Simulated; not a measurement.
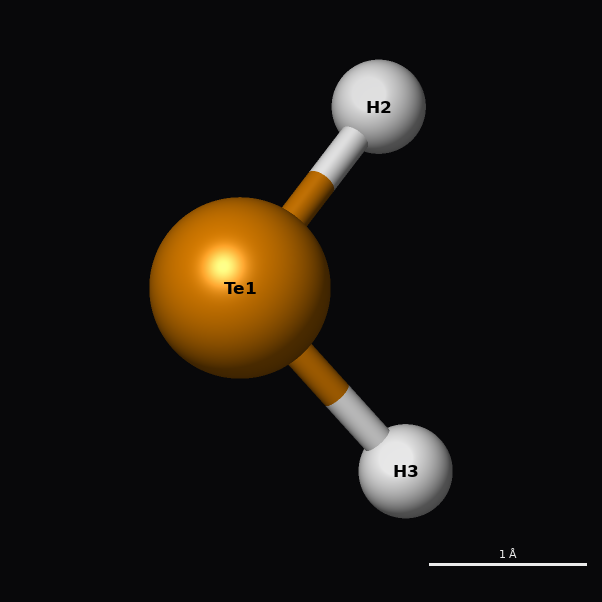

Orthographic view with a scale bar. The computed structure is the end point of a PBE0-D4/def2-TZVP optimisation. No frequency run is at hand to confirm it as a minimum.

Reconstruct the coordinates (Å) as seen: x to the right, y up, z towards the viewer, origin at the mean of the atomic positions.

```xyz
3
H2Te
Te  -0.65   0.00   0.43
H    0.24   1.16  -0.36
H    0.41  -1.16  -0.08
```

Time and hardware: the PBE0-D4/def2-TZVP relaxation behind this (3 atoms in its input) took 1.2 s of wall time on 4 threads of Arm Neoverse V1. The host was shared with other jobs. The program was a development build.
